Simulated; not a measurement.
A series of calculations on CH5BCl2O

## 1. Relaxation

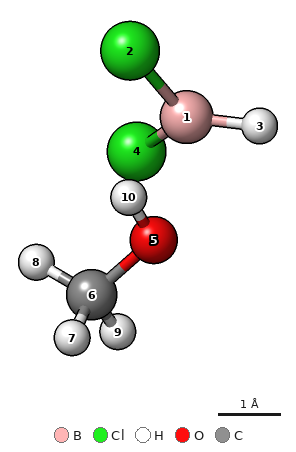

Starting structure of CH5BCl2O. The picture is a ball-and-stick view, seen from a free direction.

The run was meant to prepare an end point of a later path (reaction) calculation, from a guessed geometry; whether the relaxed structure still is that end point isn't judged here.

Level of theory: RKS PBE0-D4/def2-SVP.

Input file:
```yaml
crystal:
  periodic: [false, false, false]
  atoms:
    - { symbol: B, position_ang: [-0.065003, 0.460672, 0.129448] }
    - { symbol: Cl, position_ang: [-0.364055, 0.464621, 1.928674] }
    - { symbol: H, position_ang: [1.05328, 0.614828, -0.268195] }
    - { symbol: Cl, position_ang: [-1.435579, 0.504791, -0.943881] }
    - { symbol: O, position_ang: [0.266378, -2.111144, 0.299978] }
    - { symbol: C, position_ang: [-0.797217, -2.898299, -0.173005] }
    - { symbol: H, position_ang: [-0.680654, -3.961283, 0.109966] }
    - { symbol: H, position_ang: [-1.783695, -2.543188, 0.178779] }
    - { symbol: H, position_ang: [-0.791462, -2.836884, -1.271837] }
    - { symbol: H, position_ang: [0.156408, -1.966614, 1.265673] }
basis:
  gaussian: { orbitals: def2-SVP }
hamiltonian:
  xc: pbe0
  dispersion: d4
relax:
  f_tol: 0.03
  max_steps: 50
```

Command:
```bash
dft run input.yaml --threads 2 --pin off --max-ram 3072MiB --backend cpu --events-out ev --progress --plain --runs-dir out
```

Predict the outcome.

Answer. Over 19 accepted moves (24 points after the start) the energy falls by 13.0 kcal/mol. The largest force component goes from 1.1 to 0.024 eV/Å. The line search rejected the trial steps at points 9, 10, 17, 19, 22 of the run, counted from 0. The forces were under the threshold at step 7 (counted from 0), but the run went on from there. The atom that moves furthest after the best rigid fit is H3 (0.88 Å). Largest moves by element: H 0.88 Å, Cl 0.79 Å, O 0.64 Å, B 0.62 Å, C 0.28 Å. Some distances before and after: B1–O5 2.599 → 1.617 Å, B1–Cl4 1.741 → 1.831 Å, O5–C6 1.405 → 1.433 Å, O5–H10 0.983 → 0.972 Å. New bonds form, among them: B1–O5 (2.60 → 1.62 Å). Among the angles between lasting bonds that change: H3–B1–Cl4 121.8° → 114.1°, Cl2–B1–Cl4 118.6° → 113.6°, C6–O5–H10 109.2° → 113.2°.

Final geometry:

```xyz
10

B    -0.0951   -0.1519    0.2048
Cl    0.3993    0.6075    1.7863
H     0.7207   -0.0872   -0.6828
Cl   -1.7981    0.2745   -0.3138
O    -0.1300   -1.7157    0.6145
C    -0.6723   -2.6842   -0.2922
H    -0.5295   -3.6819    0.1420
H    -1.7308   -2.4700   -0.4911
H    -0.0942   -2.5928   -1.2183
H    -0.5116   -1.7708    1.5064
```

The end point in the same view:

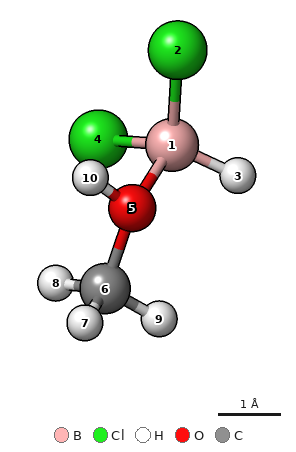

Limits of the set-up: the start holds two separate molecules, 2.6 Å apart at their closest, whose relative position is a soft coordinate.

## 2. Relaxation

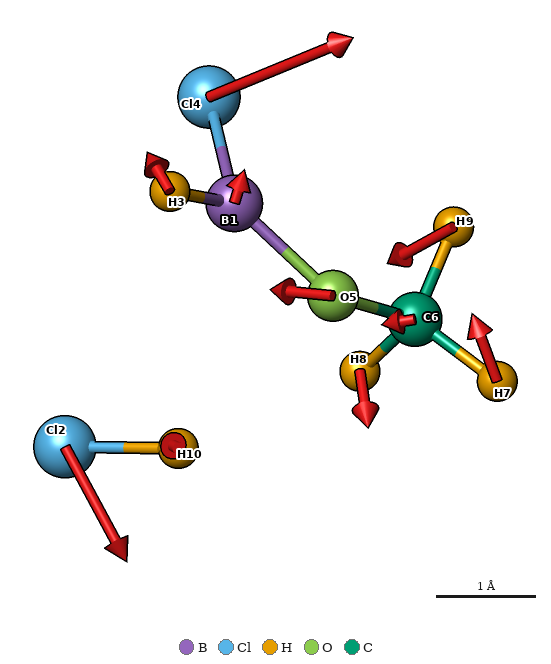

This is a relaxation of CH₅BCl₂O. The starting structure is drawn; red arrows show the displacements, at their true length. The two geometries are superimposed by the best rigid fit.

The picture is a ball-and-stick view, seen at a tilt.

The run was meant to prepare an end point of a later path (reaction) calculation, from a guessed geometry; whether the relaxed structure still is that end point isn't judged here.

Method: RKS PBE0-D4/def2-SVP.

The input:
```yaml
crystal:
  periodic: [false, false, false]
  atoms:
    - { symbol: B, position_ang: [0.02566, -0.373345, -0.44364] }
    - { symbol: Cl, position_ang: [-0.529158, -0.154204, 2.563528] }
    - { symbol: H, position_ang: [0.929071, 0.392158, -0.250951] }
    - { symbol: Cl, position_ang: [-1.449198, 0.174672, -1.232973] }
    - { symbol: O, position_ang: [0.208581, -1.693468, -0.112901] }
    - { symbol: C, position_ang: [-0.779778, -2.686071, -0.287952] }
    - { symbol: H, position_ang: [-0.300949, -3.665353, -0.153289] }
    - { symbol: H, position_ang: [-1.579658, -2.568172, 0.461102] }
    - { symbol: H, position_ang: [-1.230323, -2.634137, -1.290458] }
    - { symbol: H, position_ang: [0.264152, -1.06458, 2.003133] }
basis:
  gaussian: { orbitals: def2-SVP }
hamiltonian:
  xc: pbe0
  dispersion: d4
relax:
  f_tol: 0.03
  max_steps: 50
```

Command:
```bash
dft run input.yaml --threads 2 --pin off --max-ram 3072MiB --backend cpu --events-out ev --progress --plain --runs-dir out
```

> Atoms of which element are displaced furthest, and by how much?

Chlorine: up to 1.94 Å, against 0.98 Å for hydrogen.

> What happened in the run?

The energy falls by 0.140 eV in 31 accepted moves (38 points after the start). Largest force component: 1.1 eV/Å at the start, 0.018 eV/Å at the end. The line search rejected the trial steps at points 2, 10, 14, 21, 22, 25, 32 of the run, counted from 0. The forces were under the threshold at step 12 (counted from 0), but the run went on from there. The atom that moves furthest after the best rigid fit is Cl4 (1.94 Å). By element the largest moves are Cl 1.94 Å, H 0.98 Å, O 0.79 Å, B 0.37 Å, C 0.37 Å. Among the contacts that change: Cl2–H10 1.331 → 1.301 Å, B1–O5 1.373 → 1.344 Å, O5–C6 1.412 → 1.420 Å. Among the angles between lasting bonds that change: O5–C6–H8 110.4° → 107.0°, O5–C6–H7 107.8° → 110.5°. Among other motions, groups turn about O5–C6 by about 105°. Cost: 54 s on 2 threads of Intel(R) Xeon(R) 6975P-C (Granite Rapids) (shared host), peak memory 0.24 GiB.

Limits of the set-up: the start holds two separate molecules, 2.2 Å apart at their closest, whose relative position is a soft coordinate.

## 3. Path

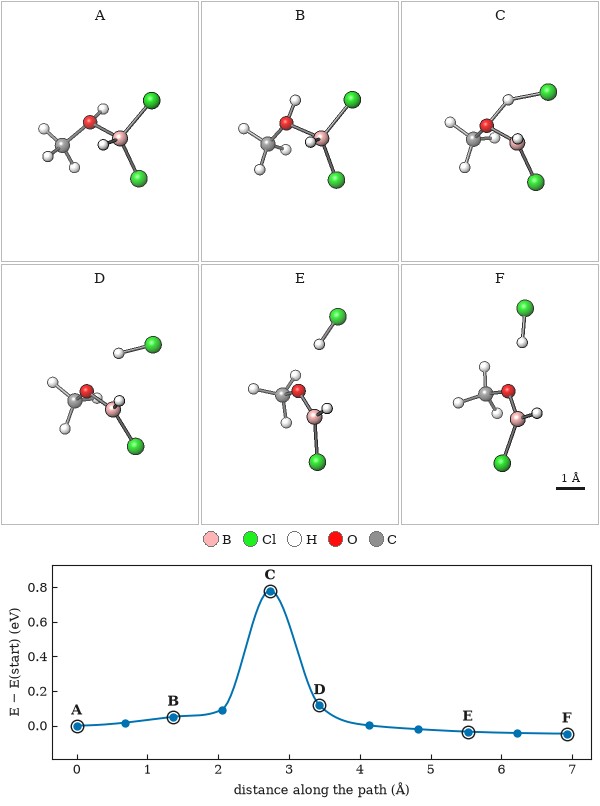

A search for the minimum-energy path of CH5BCl2O by the nudged elastic band. Images are numbered from 0 (start) to 10 (end). Frames A to F are images 0, 2, 4, 5, 8, 10. The picture is a ball-and-stick view, seen at a tilt.

Level of theory: RKS PBE0-D4/def2-SVP. Set-up: 9 movable images; climbing image; force threshold 0.03 eV/Å; iteration limit 60; starting path through a guess of the saddle point.

**Describe the mechanism and the energy profile.**

Breaking: B–Cl (1.82 → 4.21 Å), H–O (0.97 → 1.87 Å). Forming: Cl–H (2.56 → 1.30 Å). The highest point, image 4, lies 0.78 eV above the start and 0.83 eV above the end; the end is at −0.05 eV relative to the start. The band converged in 22 iterations. The largest component of the band force went from 16 to 0.03 eV/Å. The climbing image converged on the top of the path. Its vibrational analysis gives one imaginary mode (994i cm⁻¹), as a transition state must have.
